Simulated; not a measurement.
# From PBE to G0W0: MoSSe/MoSSe (bilayer of trigonal-prismatic sheets), part 2 of 2

Aim: the quasiparticle gap of MoSSe/MoSSe (bilayer of trigonal-prismatic sheets), starting from PBE.

PBE, then G0W0 on it, plane waves, PAW. Known limits of the many-body steps: not at the basis limit; coarse mesh for a sheet; no spin-orbit coupling.

So far. Step 2 (The PBE band structure): The gap is indirect, with the least direct gap 0.18 eV higher. Step 3 (The quasiparticle correction): The gap on the mesh goes from 0.87 eV to 1.34 eV, a correction of +0.47 eV. Between the two edge states, bare exchange in place of the xc potential would open the gap by 4.81 eV, and correlation takes back 4.35 eV.

## Step 3: The quasiparticle correction (continued)

Level of this step: G0W0 on PBE, plane waves, PAW; PAW set soft_1.

Limits: finite bands, cutoff and mesh; coarse mesh for a sheet; no spin-orbit coupling. v1 is the top filled band, c1 the lowest empty one. The levels before and after the correction (eV, zero at the valence-band top of each column):

```
           conduction bottom  valence top
Kohn-Sham               0.87         0.00
     G0W0               1.34         0.00
```

```
                        level  occupation  energy (eV)
Kohn-Sham                Γ v2           2       -0.624
Kohn-Sham                Γ v1           2        0.000
Kohn-Sham             Γ c1-c2           0        2.062
Kohn-Sham  (0.167 0.167 0) v2           2       -1.335
Kohn-Sham  (0.167 0.167 0) v1           2       -0.764
Kohn-Sham  (0.167 0.167 0) c1           0        0.874
Kohn-Sham  (0.167 0.167 0) c2           0        1.477
     G0W0                Γ v2           2       -0.743
     G0W0                Γ v1           2        0.000
     G0W0             Γ c1-c2           0        2.615
     G0W0  (0.167 0.167 0) v2           2       -1.578
     G0W0  (0.167 0.167 0) v1           2       -0.834
     G0W0  (0.167 0.167 0) c1           0        1.341
     G0W0  (0.167 0.167 0) c2           0        2.027
```

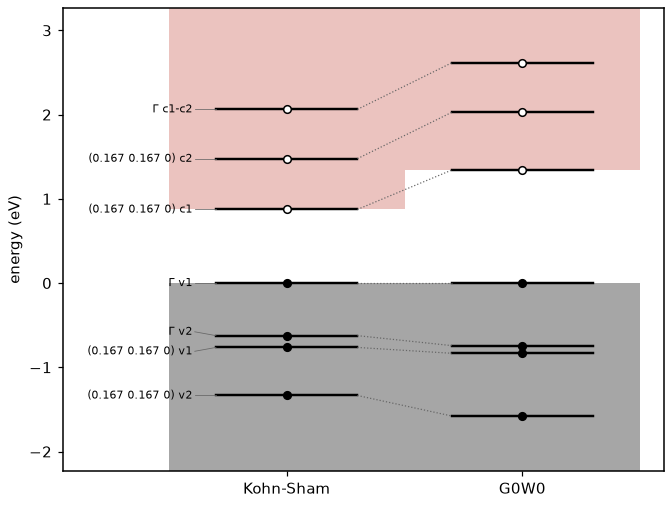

Levels before and after the correction. Shaded: valence and conduction bands. Filled marks are occupied levels, open marks empty ones.

How the two edges are built up, in eV (the quasiparticle level is the starting level plus Σx plus Σc less Vxc):

```
 run               edge  start      Σx     Σc     Vxc     Z     QP
G0W0        valence top  -5.14  -19.21   0.77  -18.50  0.73  -5.08
G0W0  conduction bottom  -4.27  -13.61  -3.58  -17.72  0.73  -3.74
```

## Step 4: Spin-orbit coupling

Spin-orbit coupling can split or shift the edges; a non-collinear run measures by how much.

This step: DFT, PBE with spin-orbit coupling, plane waves, PAW; PAW set soft_1.

input.yaml reads:

```yaml
crystal:
  lattice:
    - [3.2141759517, 0.0, 0.0]
    - [-1.6070879759, 2.7835580264, 0.0]
    - [0.0, 0.0, 42.1]
  atoms:
    - { symbol: Mo, position: [0.3333333333, 0.6666666667, 0.4283084347] }
    - { symbol: S, position: [0.6666666667, 0.3333333333, 0.4647256237] }
    - { symbol: Se, position: [0.6666666667, 0.3333333333, 0.3877092541] }
    - { symbol: Mo, position: [0.6666666667, 0.3333333333, 0.5758482621] }
    - { symbol: S, position: [0.3333333333, 0.6666666667, 0.6122907459] }
    - { symbol: Se, position: [0.3333333333, 0.6666666667, 0.5352628189] }
  periodic: [true, true, false]
kpoints:
  mp_grid: { grid: [9, 9, 1] }
  band_path:
    path:
      - [0.0, 0.0, 0.0]
      - [0.5, 0.0, 0.0]
      - [0.3333333333, 0.3333333333, 0.0]
      - [0.1666666667, 0.1666666667, 0.0]
    npoints: 1
hamiltonian:
  xc: pbe
  pseudopotentials: { kind: paw_fr, paw: { folder: soft_1 } }
scf:
  occupations: { method: fermi_dirac, width: 0.02 }
  n_extra_bands: 12
magnetization:
  noncollinear: true
  spin_orbit: true
output:
  eigenvalues: true
  write_density: true
  write_potential: true
  elf: true
  volumetric_format: npy
```

Launch:

```sh
$ dft run input.yaml --threads 4 --pin off --max-ram 17510MiB --backend cpu --events-out ev --progress --plain --runs-dir out
```

Numbers of over 12 decimals in the logs are rounded to 6 here.

The log of the run:

```text
[...]
non-collinear run that drives no moment, with spin-orbit: no starting moment large enough to seed its density (crystal.atoms[].spin), no starting occupations that ask for one, no magnetisation constraint and no magnetic field, so the semilocal B_xc is pinned to zero
Crystal: 6 atoms, lattice volume = 376.662 Å³
Basis set: ecut = 420 eV, 7473 PW (Γ)
Bands: 84, of which v1, the nominal top of the filled ones, is band 72 counted from 1 (71 counted from 0)
Symmetry: 6 space group operations + 6 with time reversal
[...]
k-points: 12 of 81 (time reversal used)
Projection manifold: j_resolved (fully-relativistic pseudo-atomic orbitals)
[...]
SCF iter   1: F=—  HF=-22664.103948 eV  |F-HF|=—  |Δ(HF+E_count)|=         —  Δρ=4.30e-2  dr2=1.09e1  dr2_m=0.00e0 (ungated)  ethr=3.10e-3  |M|=0.00e0 ∫|m|=0.00e0 μB  |m|>n=0.0e0 m-floor=0.0e0 τ_xc=0.0e0  β_m=0.30  ⟨swp⟩=12.3  Hψ=6632  notcnv=0
[...]
spin=Noncollinear: Resta preconditioning applied to the charge; magnetization (m_x, m_y, m_z) channels mix plain (no charge-response kernel on spin).
SCF iter   2: F=—  HF=-22662.062064 eV  |F-HF|=—  |Δ(HF+E_count)|=    2.04e0  Δρ=1.63e-2  dr2=1.52e0  dr2_m=0.00e0 (ungated)  ethr=3.10e-3  |M|=0.00e0 ∫|m|=0.00e0 μB  |m|>n=0.0e0 m-floor=0.0e0 τ_xc=0.0e0  β_m=0.32  ⟨swp⟩=4.0  Hψ=2191  notcnv=0  defer=74
[...]
SCF iter  14: F=-22661.668619 eV  HF=-22661.668619 eV  |F-HF|=5.43e-8  |Δ(HF+E_count)|=   2.09e-8  Δρ=2.79e-6  dr2=7.02e-8  dr2_m=0.00e0 (ungated)  ethr=1.39e-10  |M|=0.00e0 ∫|m|=0.00e0 μB  |m|>n=0.0e0 m-floor=0.0e0 τ_xc=0.0e0  ⟨swp⟩=15.7  Hψ=5480  notcnv=0
SCF 1 converged in 14 iterations: F = -22661.668619 eV  dr2 = 7.02e-8
[...]
SCF converged after 14 iterations
Magnetization: |M| = 0.0000 μB,  M = (+0.0000, +0.0000, +0.0000) μB
Absolute magnetization: 0.0000 μB (∫|m|)
  site 0: m = (+0.0000, +0.0000, +0.0000) μB, |m| = 0.0000 μB  (R = 0.99 Å)
  site 1: m = (+0.0000, +0.0000, +0.0000) μB, |m| = 0.0000 μB  (R = 0.99 Å)
  site 2: m = (+0.0000, +0.0000, +0.0000) μB, |m| = 0.0000 μB  (R = 1.04 Å)
  site 3: m = (+0.0000, +0.0000, +0.0000) μB, |m| = 0.0000 μB  (R = 0.99 Å)
  site 4: m = (+0.0000, +0.0000, +0.0000) μB, |m| = 0.0000 μB  (R = 0.99 Å)
  site 5: m = (+0.0000, +0.0000, +0.0000) μB, |m| = 0.0000 μB  (R = 1.04 Å)
Free energy (F): -22661.668619 eV
[...]
Internal energy: -22661.668619 eV  (E = F + TS)
E sigma→0 (E₀):  -22661.668619 eV
Fermi energy:    -4.705219 eV
[...]
--- Band table (eV; the first three rows and the last of 12) ---
  k-point 0: bands = [... 68 lower, -5.7596, -5.7596, -5.1286, -5.1286, -3.1286, -3.1286, -3.0432, -3.0432, ... 8 higher]
  k-point 1: bands = [... 68 lower, -5.7583, -5.7573, -5.3492, -5.3463, -3.4171, -3.4043, -3.2021, -3.1880, ... 8 higher]
  k-point 2: bands = [... 68 lower, -6.3501, -6.3384, -5.8571, -5.8401, -3.9970, -3.9660, -3.4793, -3.4720, ... 8 higher]
  k-point 11: bands = [... 68 lower, -6.0309, -5.8666, -5.3877, -5.2251, -4.2680, -4.2549, -3.6241, -3.6131, ... 8 higher]
```

Elapsed: 51 s, on 4 threads of Intel Xeon Platinum 8375C at 2.90GHz (Ice Lake), shared host; peak memory 2.6 GiB; 3.3 min of CPU time.

Numbers from this step:

```yaml
gap: 0.8547 eV
valence_top_at: Γ
conduction_bottom_at: k = (0.167, 0.167, 0.000)
least_direct_gap: 0.9571 eV
cell_height: 42.1 Å
thickness_between_outer_atoms: 9.455 Å
ionisation_potential_top_face: 5.832 eV
electron_affinity_top_face: 4.977 eV
```

The gap stands −0.02 eV against PBE.

With spin-orbit coupling the PBE gap goes from 0.871 eV to 0.855 eV, a change of −0.016 eV, read at the same corners and edge points and on the mesh. Added to the G0W0 gap, 1.341 eV, it gives 1.325 eV.

## Step 5: Summary of results

```json
{"PBE gap": "0.87 eV, indirect", "G0W0 gap on the mesh": "1.34 eV, from k = Γ to k = (0.167, 0.167, 0.000)", "with the spin-orbit change": "1.33 eV", "GW settings": "6×6×1 mesh, 555 empty bands, screening to 75 eV, PAW set soft_1 files", "known limits": "not at the basis limit; coarse mesh for a sheet"}
```

**Reading.** G0W0 changes the gap by +0.47 eV, from 0.87 eV to 1.34 eV on the mesh: the valence edge shifts by +0.06 eV and the conduction edge by +0.53 eV on the run's own scale; in a sheet such absolute shifts are far from their band limit. Z is 0.73 and 0.73 at the edges, as usual for well-defined quasiparticles. The GW step took 9 min, about 48 times the 11 s of the PBE step. The run is at finite bands, cutoff and mesh; with a second rung (260 bands and 41 eV gave 1.29 eV, 591 bands and 75 eV 1.34 eV), a line in one over the bands estimates the limit at 1.38 eV on this mesh. The mesh in the plane is coarse for a sheet; gap and any exciton binding can still move on denser ones.

[Paths, hosts, dates, memory and timing lines, banners, echoed tables and standing remarks are left out of the program output.]

[Logs are printed without paths, hosts, clocks, repeated set-up lines and the standing remarks that a program may print on its own settings, such as how far it seeks lower states.]

[Runs of the session that timed out or met a known fault of the program may be left out.]

[Cells called generated may have been cut or substituted from an entry of the Crystallography Open Database or the Materials Project.]

[Hosts, paths, dates, database ids (printed as entryN), source tags and the programs' standing remarks are cut or masked in the printed files.]
